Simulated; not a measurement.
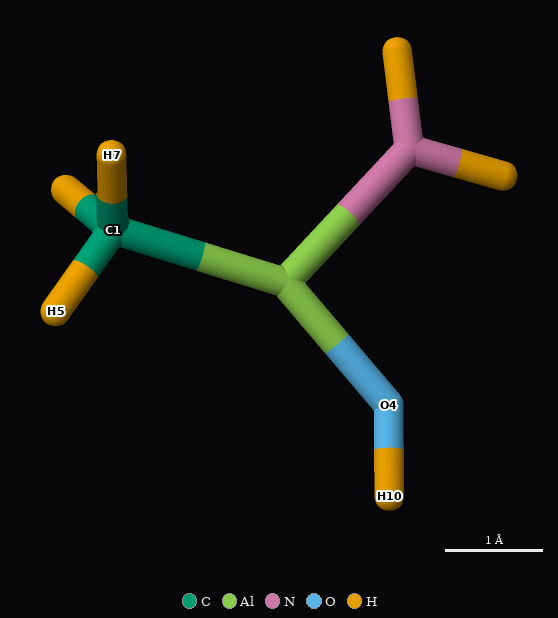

**Figure 1.** The structure as given in the input (stick view, seen at a tilt; atoms are numbered from 1 in the order of the input). Sticks mark near contacts.

## CH$_{6}$AlNO (charge +1): single-point calculation

- system: CH$_{6}$AlNO, charge +1, multiplicity 2
- method: HF/def2-SVP, UHF

The geometry was optimised with PBE0/def2-SVP.

**Input**
```yaml
crystal:
  periodic: [false, false, false]
  atoms:
    - {symbol: C, position_ang: [-1.284638, 1.104106, -0.123768]}
    - {symbol: Al, position_ang: [0.322740, 0.084172, -0.262611]}
    - {symbol: "N", position_ang: [0.517126, -1.504223, 0.908627]}
    - {symbol: O, position_ang: [1.804071, -0.084560, -1.011619]}
    - {symbol: H, position_ang: [-1.287750, 1.927667, -0.854794]}
    - {symbol: H, position_ang: [-1.391765, 1.544524, 0.881347]}
    - {symbol: H, position_ang: [-2.174027, 0.480504, -0.311891]}
    - {symbol: H, position_ang: [-0.124614, -1.896149, 1.611737]}
    - {symbol: H, position_ang: [1.378054, -2.069286, 0.850228]}
    - {symbol: H, position_ang: [2.323803, 0.361943, -1.684155]}
basis:
  gaussian:
    orbitals: def2-SVP
total_charge: 1
magnetization:
  spin_polarized: true
  initial_magnetization: 1
hamiltonian:
  xc: hf
```

Launched with:
```bash
dft run input.yaml --threads 1 --pin off --max-ram 3480MiB --events-out events.jsonl --progress --plain --runs-dir runs
```

**The program's output**
```
Functional definition: HF
  name "HF"
  exchange = exact_x
  correlation = 0
891 factors; integrals over basis functions are off by at most 1.0e-3 eV
mean field evaluation 1: about -11210.1422 eV, gradient 4.1e1 eV
mean field evaluation 2: about -11210.1468 eV, gradient 4.1e1 eV
mean field evaluation 4: about -11216.8375 eV, gradient 2.9e0 eV
mean field evaluation 8: about -11216.8933 eV, gradient 1.6e-1 eV
mean field -11216.89382786 eV, -412.2132450902 hartree, gradient 1.9e-5 eV, S^2 0.759289; 0 other end points of the search recorded, 0 dependent functions left out
reference -11216.89382786 eV, -412.2132450902 hartree; 20, 19 occupied and 70, 71 virtual orbitals, 891 factors
Total energy: -11216.89382786 eV, -412.2132450902 hartree
```

**Summary**

| quantity | value |
| --- | --- |
| outcome | converged |
| total energy | −412.213245 hartree |
| basis functions | 90 |
| ⟨S²⟩ | 0.759 |
| SCF solution under orbital rotations | stable |
| hardware | 1 thread of Arm Neoverse V2, 128 GiB of memory available, shared host |
| wall time | 1.5 s |
| peak memory | 0.17 GiB |
